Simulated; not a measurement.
# Pair distributions of amorphous Ga₂O₃

Amorphous Ga₂O₃ at 4.64 g/cm³. 95 atoms were held at 5000 K as a melt, then quenched to 300 K at 50 K/ps, with the pair potential of Pedone and co-workers (2006); then Ga took the place of Fe. After that the atoms were relaxed with PBE in the fixed cell. The density was set from the start. At this density PBE finds a pressure of −1.7 GPa: the cell would rather shrink. g(r) compares the number of pairs at each distance with that of a uniform spread of atoms, here smoothed by 0.05 Å.

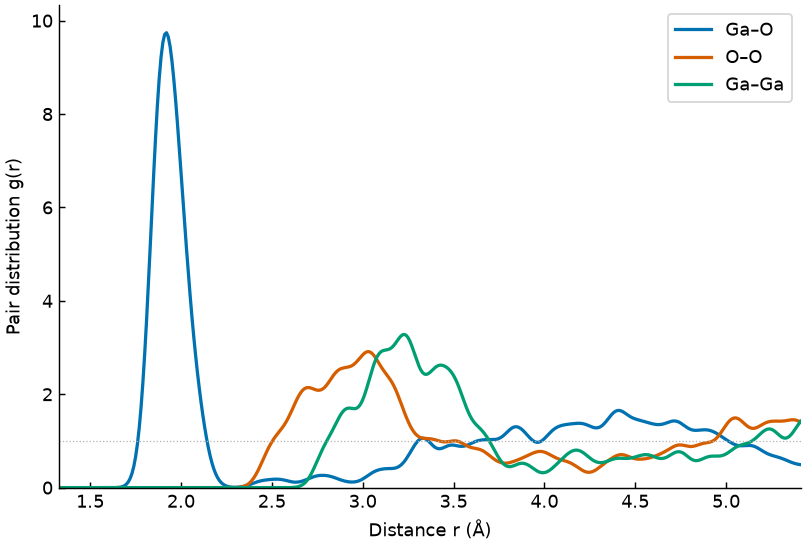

## Exercises

1. Whose first peak comes first?
2. How many O neighbours has a Ga atom, and does the number depend on a cutoff?

## Answers

1. Ga–O, at 1.92 Å.
2. The Ga–O bonds average 1.95 Å, with a spread of 0.07 Å. Any cutoff between 2.18 and 2.42 Å counts the same neighbours: 4.58 for each Ga atom on average.

Unless a measurement is named, the values are calculated.

Run time: 3.7 min on 4 threads of Intel Xeon Platinum 8488C (Sapphire Rapids), shared host (relaxation of atoms, PBE, Ga2O3, 95 atoms, k-mesh 1×1×1, cutoff 420 eV).
